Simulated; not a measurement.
## Geometry relaxation, with input and output: Cd$_{2}$Hg (part 1 of 2)

System: Cd$_{2}$Hg (3 atoms in the cell).
Method: DFT, PBE, all-electron LAPW, non-relativistic, no spin polarisation.

It belongs to a series of runs on one base structure; here: no relativity, cell and atoms relaxed. Figures and captions count atoms from 1; the log counts them from 0 in places.

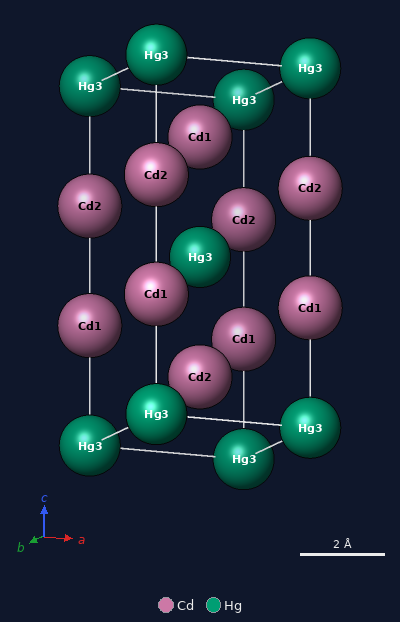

*The structure as given in the input (spheres-only view of the cell 2 times as large as that of the calculation, set on its symmetry axes, seen at an oblique angle; atoms are numbered from 1 in the order of the input).*

The input:
```yaml
crystal:
  lattice:
    - [-2.0144989267, 2.0144989267, 4.4121586356]
    - [2.0144989267, -2.0144989267, 4.4121586356]
    - [2.0144989267, 2.0144989267, -4.4121586356]
  atoms:
    - { symbol: Cd, position: [0.3337430479, 0.3337430479, 0.0] }
    - { symbol: Cd, position: [0.6662569521, 0.6662569521, 0.0] }
    - { symbol: Hg, position: [0.0, 0.0, 0.0] }
kpoints:
  mp_grid: { grid: [13, 13, 13] }
scf:
  occupations: { method: fermi_dirac, width: 0.05 }
hamiltonian:
  xc: pbe
  pseudopotentials:
    kind: all_electron
    lapw: { basis_error: 0.0005 }
    relativity: none
output:
  forces: true
  stress: true
  eigenvalues: true
relax:
  f_tol: 0.005
  max_steps: 20
  cell: {}
```

Hardware: 1 thread of Intel Xeon @ 2.50GHz (Skylake/Cascade Lake), 16 GiB of memory available, shared host.

Launched with:
```bash
dft run input.yaml --threads 1 --pin off --max-ram 3072MiB --backend cpu --events-out ev --progress --plain --runs-dir out
```

The program's output:
```
The last accepted step is kept in [file] (removed where the run ends without a failure and the disk answers)
LAPW: plane waves up to 8.417 Å⁻¹, error target 5.0e-4 eV per atom; Cd in spheres of 1.419 Å, 20 of its electrons in bands, Dirac shells []; Hg in spheres of 1.438 Å, 44 of its electrons in bands, Dirac shells [] (how accurate: hamiltonian.pseudopotentials.lapw.basis_error, Limitations)
Engine: dft, x86_64-unknown-linux-gnu
Pseudopotentials: kind: all_electron
Pseudopotential: Cd, LAPW, valence charge 20, lapw/all_electron/none/Cd, Schrödinger's equation, point nucleus
Pseudopotential: Hg, LAPW, valence charge 44, lapw/all_electron/none/Hg, Schrödinger's equation, point nucleus
Functional definition: PBE
  parameter kappa = 0.804
  parameter beta = 0.06672455060314922
  exchange = pbe_x(kappa = kappa, mu = beta*pi^2/3)
  correlation = pbe_c(beta = beta)
Crystal: 3 atoms, lattice volume = 71.622 Å³
Basis set: ecut = 269.9032763063073 eV, 695 PW (Γ), FFT grids on a1+a3, a2+a3, a3, exchange–correlation at level 2
Bands: 51, of which v1, the nominal top of the filled ones, is band 42 counted from 1 (41 counted from 0)
Symmetry: 16 space group operations
Space group: I4/mmm (ITA 139), of the structure as read, at distance tolerance 4.2e-5 Å
k-points: 196 of 2197
Non-local potential: Cd, projectors of the file, none
Non-local potential: Hg, projectors of the file, none
Initial density: superposition of atomic densities (chi_scale 0.1, normalization cell, long waves kept (reshape's long-wave potential 0.00 eV rms))
Initial wavefunctions: plane waves of lowest kinetic energy (no species holds an atomic orbital)
Functional: x = pbe(κ = 0.804, μ = 0.2195149727645171), c = pbe(β = 0.06672455060314922)
iter 1 solved again at ethr=1.72e-4 eV; its pass at ethr=1.00e-1 eV (dr2=1.44e-1 eV) is discarded
SCF iter   1: F=—  HF=-798571.349670 eV  |F-HF|=—  |Δ(HF+E_count)|=         —  Δρ=1.47e-2  dr2=1.45e-1  ethr=1.72e-4  ⟨swp⟩=3.0  Hψ=62460  notcnv=0
preconditioner: auto → LDOS  [metal: Δε(μ)=0.012 eV  Ē_g=14.424 eV  σ=0.050 eV  W_gap=0.06  n_scr=30 (ndim 8)  ℏωp=26.3 eV  f_vac=0.011  D(μ)=1.12/eV (n_scr^D=2)  β→1.0]
iter 2 solved again at ethr=1.37e-6 eV; its pass at ethr=1.72e-4 eV (dr2=1.15e-3 eV) is discarded
SCF iter   2: F=—  HF=-798571.356197 eV  |F-HF|=—  |Δ(HF+E_count)|=   6.53e-3  Δρ=2.07e-3  dr2=1.15e-3  ethr=1.37e-6  ⟨swp⟩=2.0  Hψ=51336  notcnv=0
preconditioner: auto → Kerker (q_TF=auto, 2.802 Å⁻¹)  [metal: Δε(μ)=0.020 eV  Ē_g=15.137 eV  σ=0.050 eV  W_gap=0.10  n_scr=30 (ndim 8)  ℏωp=26.3 eV  f_vac=0.000  D(μ)=1.05/eV (n_scr^D=2)  β→0.5]
SCF iter   3: F=—  HF=-798571.201004 eV  |F-HF|=—  |Δ(HF+E_count)|=   1.55e-1  Δρ=5.18e-3  dr2=1.97e-2  ethr=1.37e-6  ⟨swp⟩=3.0  Hψ=33790  notcnv=0
SCF iter   4: F=—  HF=-798571.200648 eV  |F-HF|=—  |Δ(HF+E_count)|=   3.56e-4  Δρ=2.15e-3  dr2=4.18e-3  ethr=1.37e-6  ⟨swp⟩=3.0  Hψ=29355  notcnv=0
SCF iter   5: F=—  HF=-798571.202041 eV  |F-HF|=—  |Δ(HF+E_count)|=   1.39e-3  Δρ=7.39e-4  dr2=5.95e-4  ethr=1.37e-6  ⟨swp⟩=3.0  Hψ=29133  notcnv=0
SCF iter   6: F=—  HF=-798571.202235 eV  |F-HF|=—  |Δ(HF+E_count)|=   1.94e-4  Δρ=2.73e-4  dr2=7.89e-5  ethr=7.09e-7  ⟨swp⟩=2.4  Hψ=28604  notcnv=0
SCF iter   7: F=—  HF=-798571.202195 eV  |F-HF|=—  |Δ(HF+E_count)|=   3.99e-5  Δρ=1.65e-4  dr2=2.19e-5  ethr=9.39e-8  ⟨swp⟩=2.0  Hψ=28513  notcnv=0
SCF iter   8: F=—  HF=-798571.202194 eV  |F-HF|=—  |Δ(HF+E_count)|=   1.32e-6  Δρ=6.89e-5  dr2=4.88e-6  ethr=2.61e-8  ⟨swp⟩=2.0  Hψ=28515  notcnv=0
SCF iter   9: F=—  HF=-798571.202194 eV  |F-HF|=—  |Δ(HF+E_count)|=   1.17e-7  Δρ=1.88e-5  dr2=3.90e-7  ethr=5.80e-9  ⟨swp⟩=2.0  Hψ=28515  notcnv=0
SCF iter  10: F=-798571.202194 eV  HF=-798571.202194 eV  |F-HF|=1.57e-8  |Δ(HF+E_count)|=   3.73e-9  Δρ=6.41e-6  dr2=3.52e-8  ethr=4.64e-10  ⟨swp⟩=2.2  Hψ=28549  notcnv=0
SCF 1 converged in 10 iterations: F = -798571.202194 eV  dr2 = 3.52e-8
relax step   1: F+E_penalty+E_count = -798571.20219402 eV  Δ(F+E_penalty+E_count) = +0.000e0 eV  max|allowed force component| = 5.942e-3 eV/Å  Δτ_max = 0.0000 Å  P = +4.115 GPa  Ω = 71.622 Å³  (10 SCF iters, accepted)
Crystal: 3 atoms, lattice volume = 77.639 Å³
Basis set: ecut = 255.7708054728677 eV, 695 PW (Γ), FFT grids on a1+a3, a2+a3, a3, exchange–correlation at level 2
Initial density: handed on by an earlier stage of this run
Initial wavefunctions: those handed on with the density
iter 1 solved again at ethr=9.55e-7 eV; its pass at ethr=1.00e-1 eV (dr2=8.02e-4 eV) is discarded
SCF iter   1: F=—  HF=-798571.286045 eV  |F-HF|=—  |Δ(HF+E_count)|=         —  Δρ=7.23e-4  dr2=7.71e-4  ethr=9.55e-7  ⟨swp⟩=4.6  Hψ=60859  notcnv=0
preconditioner: auto → Kerker (q_TF=auto, 2.764 Å⁻¹)  [metal: Δε(μ)=0.012 eV  Ē_g=14.303 eV  σ=0.050 eV  W_gap=0.06  n_scr=32 (ndim 8)  ℏωp=25.3 eV  f_vac=0.000  D(μ)=1.09/eV (n_scr^D=2)]
SCF iter   2: F=—  HF=-798571.285726 eV  |F-HF|=—  |Δ(HF+E_count)|=   3.19e-4  Δρ=5.65e-4  dr2=4.85e-4  ethr=9.18e-7  ⟨swp⟩=2.0  Hψ=28645  notcnv=0
SCF iter   3: F=—  HF=-798571.285671 eV  |F-HF|=—  |Δ(HF+E_count)|=   5.54e-5  Δρ=4.18e-4  dr2=2.74e-4  ethr=5.77e-7  ⟨swp⟩=2.0  Hψ=28644  notcnv=0
SCF iter   4: F=—  HF=-798571.285645 eV  |F-HF|=—  |Δ(HF+E_count)|=   2.61e-5  Δρ=1.56e-4  dr2=4.13e-5  ethr=3.26e-7  ⟨swp⟩=2.0  Hψ=28644  notcnv=0
iter 5 solved again at ethr=1.97e-9 eV; its pass at ethr=4.92e-8 eV (dr2=1.66e-6 eV) is discarded
SCF iter   5: F=—  HF=-798571.285638 eV  |F-HF|=—  |Δ(HF+E_count)|=   6.57e-6  Δρ=3.90e-5  dr2=1.66e-6  ethr=1.97e-9  ⟨swp⟩=2.0  Hψ=49059  notcnv=0
SCF iter   6: F=—  HF=-798571.285638 eV  |F-HF|=—  |Δ(HF+E_count)|=   2.18e-7  Δρ=1.91e-5  dr2=4.82e-7  ethr=1.97e-9  ⟨swp⟩=2.0  Hψ=28643  notcnv=0
SCF iter   7: F=—  HF=-798571.285638 eV  |F-HF|=—  |Δ(HF+E_count)|=   1.25e-8  Δρ=1.04e-5  dr2=1.23e-7  ethr=5.73e-10  ⟨swp⟩=2.0  Hψ=28643  notcnv=0
SCF iter   8: F=-798571.285638 eV  HF=-798571.285638 eV  |F-HF|=3.40e-8  |Δ(HF+E_count)|=   3.73e-8  Δρ=4.74e-6  dr2=3.60e-8  ethr=1.47e-10  ⟨swp⟩=2.0  Hψ=28643  notcnv=0
SCF 2 converged in 8 iterations: F = -798571.285638 eV  dr2 = 3.60e-8
relax step   2: F+E_penalty+E_count = -798571.28563794 eV  Δ(F+E_penalty+E_count) = -8.344e-2 eV  max|allowed force component| = 3.586e-2 eV/Å  Δτ_max = 0.0019 Å  P = -0.478 GPa  Ω = 77.639 Å³  (8 SCF iters, accepted)
Crystal: 3 atoms, lattice volume = 76.869 Å³
Basis set: ecut = 257.47708769484655 eV, 695 PW (Γ), FFT grids on a1+a3, a2+a3, a3, exchange–correlation at level 2
iter 1 solved again at ethr=3.66e-8 eV; its pass at ethr=1.00e-1 eV (dr2=3.08e-5 eV) is discarded
SCF iter   1: F=—  HF=-798571.287500 eV  |F-HF|=—  |Δ(HF+E_count)|=         —  Δρ=2.05e-4  dr2=1.04e-4  ethr=3.66e-8  ⟨swp⟩=4.7  Hψ=57700  notcnv=0
eigensolver tolerance schedule calibrated: the retry pair's looser diagonalisation under-reported the residual by θ = 0.70 (0.11/decade); ethr = c·dr2/N_el runs at the constant in force after the calibration composes with the one it found (an armed cap, an earlier calibration), c = 8.3e-2
preconditioner: auto → Kerker (q_TF=auto, 2.769 Å⁻¹)  [metal: Δε(μ)=0.008 eV  Ē_g=14.341 eV  σ=0.050 eV  W_gap=0.04  n_scr=32 (ndim 8)  ℏωp=25.4 eV  f_vac=0.000  D(μ)=1.10/eV (n_scr^D=2)]
SCF iter   2: F=—  HF=-798571.287478 eV  |F-HF|=—  |Δ(HF+E_count)|=   2.21e-5  Δρ=1.32e-4  dr2=4.80e-5  ethr=3.66e-8  ⟨swp⟩=2.0  Hψ=28637  notcnv=0
SCF iter   3: F=—  HF=-798571.287469 eV  |F-HF|=—  |Δ(HF+E_count)|=   8.58e-6  Δρ=7.19e-5  dr2=1.54e-5  ethr=3.66e-8  ⟨swp⟩=2.0  Hψ=28637  notcnv=0
SCF iter   4: F=—  HF=-798571.287465 eV  |F-HF|=—  |Δ(HF+E_count)|=   4.12e-6  Δρ=3.06e-5  dr2=2.98e-6  ethr=1.53e-8  ⟨swp⟩=2.0  Hψ=28636  notcnv=0
iter 5 solved again at ethr=1.33e-10 eV; its pass at ethr=2.96e-9 eV (dr2=1.34e-7 eV) is discarded
SCF iter   5: F=—  HF=-798571.287464 eV  |F-HF|=—  |Δ(HF+E_count)|=   1.02e-6  Δρ=1.19e-5  dr2=1.34e-7  ethr=1.33e-10  ⟨swp⟩=2.0  Hψ=49067  notcnv=0
SCF iter   6: F=-798571.287464 eV  HF=-798571.287464 eV  |F-HF|=7.33e-9  |Δ(HF+E_count)|=   3.73e-9  Δρ=5.73e-6  dr2=4.64e-8  ethr=1.33e-10  ⟨swp⟩=2.0  Hψ=28636  notcnv=0
SCF 3 converged in 6 iterations: F = -798571.287464 eV  dr2 = 4.64e-8
relax step   3: F+E_penalty+E_count = -798571.28746387 eV  Δ(F+E_penalty+E_count) = -1.826e-3 eV  max|allowed force component| = 9.504e-3 eV/Å  Δτ_max = 0.0050 Å  P = -0.120 GPa  Ω = 76.869 Å³  (6 SCF iters, accepted)
Crystal: 3 atoms, lattice volume = 76.601 Å³
Basis set: ecut = 258.0767237130495 eV, 695 PW (Γ), FFT grids on a1+a3, a2+a3, a3, exchange–correlation at level 2
iter 1 solved again at ethr=1.73e-8 eV; its pass at ethr=1.00e-1 eV (dr2=1.45e-5 eV) is discarded
SCF iter   1: F=—  HF=-798571.287741 eV  |F-HF|=—  |Δ(HF+E_count)|=         —  Δρ=1.14e-4  dr2=2.64e-5  ethr=1.73e-8  ⟨swp⟩=5.0  Hψ=58226  notcnv=0
preconditioner: auto → Kerker (q_TF=auto, 2.771 Å⁻¹)  [metal: Δε(μ)=0.016 eV  Ē_g=14.360 eV  σ=0.050 eV  W_gap=0.08  n_scr=32 (ndim 8)  ℏωp=25.5 eV  f_vac=0.000  D(μ)=1.10/eV (n_scr^D=2)]
SCF iter   2: F=—  HF=-798571.287736 eV  |F-HF|=—  |Δ(HF+E_count)|=   4.20e-6  Δρ=7.80e-5  dr2=1.31e-5  ethr=1.73e-8  ⟨swp⟩=2.0  Hψ=28636  notcnv=0
SCF iter   3: F=—  HF=-798571.287734 eV  |F-HF|=—  |Δ(HF+E_count)|=   2.35e-6  Δρ=3.57e-5  dr2=3.09e-6  ethr=1.56e-8  ⟨swp⟩=2.0  Hψ=28636  notcnv=0
iter 4 solved again at ethr=2.70e-10 eV; its pass at ethr=3.68e-9 eV (dr2=2.27e-7 eV) is discarded
SCF iter   4: F=—  HF=-798571.287733 eV  |F-HF|=—  |Δ(HF+E_count)|=   6.73e-7  Δρ=1.07e-5  dr2=2.27e-7  ethr=2.70e-10  ⟨swp⟩=2.0  Hψ=49052  notcnv=0
SCF iter   5: F=-798571.287733 eV  HF=-798571.287733 eV  |F-HF|=1.12e-8  |Δ(HF+E_count)|=   2.71e-7  Δρ=6.10e-6  dr2=3.59e-8  ethr=2.70e-10  ⟨swp⟩=2.0  Hψ=28641  notcnv=0
SCF 4 converged in 5 iterations: F = -798571.287733 eV  dr2 = 3.59e-8
relax step   4: F+E_penalty+E_count = -798571.28773318 eV  Δ(F+E_penalty+E_count) = -2.693e-4 eV  max|allowed force component| = 7.967e-4 eV/Å  Δτ_max = 0.0022 Å  P = -0.019 GPa  Ω = 76.601 Å³  (5 SCF iters, accepted)
Basis set: ecut = 258.0767237130495 eV, 721 PW (Γ), FFT grids on a1+a3, a2+a3, a3, exchange–correlation at level 2
iter 1 solved again at ethr=4.74e-11 eV; its pass at ethr=1.00e-1 eV (dr2=3.98e-8 eV) is discarded
SCF iter   1: F=—  HF=-798571.287745 eV  |F-HF|=—  |Δ(HF+E_count)|=         —  Δρ=7.11e-6  dr2=3.34e-8  ethr=4.74e-11  ⟨swp⟩=5.1  Hψ=75310  notcnv=0  reapply=127
preconditioner: auto → Kerker (q_TF=auto, 2.771 Å⁻¹)  [metal: Δε(μ)=0.018 eV  Ē_g=14.361 eV  σ=0.050 eV  W_gap=0.09  n_scr=32 (ndim 8)  ℏωp=25.5 eV  f_vac=0.000  D(μ)=1.10/eV (n_scr^D=2)]
SCF iter   2: F=-798571.287745 eV  HF=-798571.287745 eV  |F-HF|=6.36e-8  |Δ(HF+E_count)|=   2.00e-7  Δρ=4.59e-6  dr2=2.06e-8  ethr=3.98e-11  ⟨swp⟩=2.0  Hψ=28636  notcnv=0
SCF 5 converged in 2 iterations: F = -798571.287745 eV  dr2 = 2.06e-8
relax step   5: F+E_penalty+E_count = -798571.28774534 eV  Δ(F+E_penalty+E_count) = -1.216e-5 eV  max|allowed force component| = 7.824e-4 eV/Å  Δτ_max = 0.0000 Å  P = -0.019 GPa  Ω = 76.601 Å³  stress off target by 4.57e-2 GPa  SCF on the basis re-selected at this cell (its energy is not comparable with the rows above)  (2 SCF iters)
```

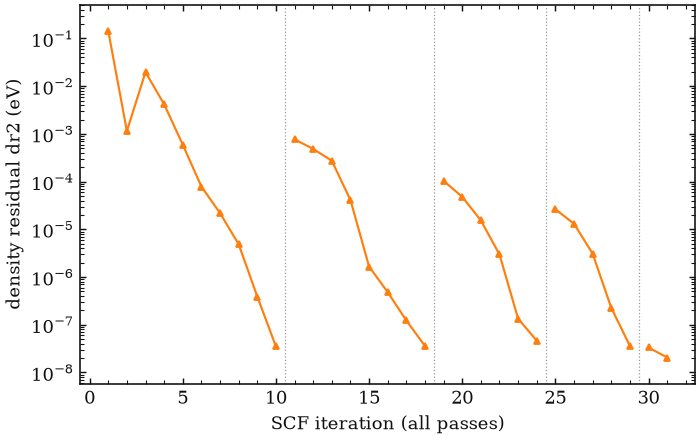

*Convergence of the self-consistent field: density residual dr2 against the SCF iteration. The dotted lines part the SCF passes of the relaxation: geometry steps, rejected trials and re-solves on a re-selected basis.*

The 5 passes take 2 to 10 iterations each, 31 in all.

Time and hardware: the run behind this (3 atoms in its input) needed 11 min on one thread of Intel Xeon Platinum 8259CL (Skylake/Cascade Lake). The machine was shared with other jobs. The program was a development build.
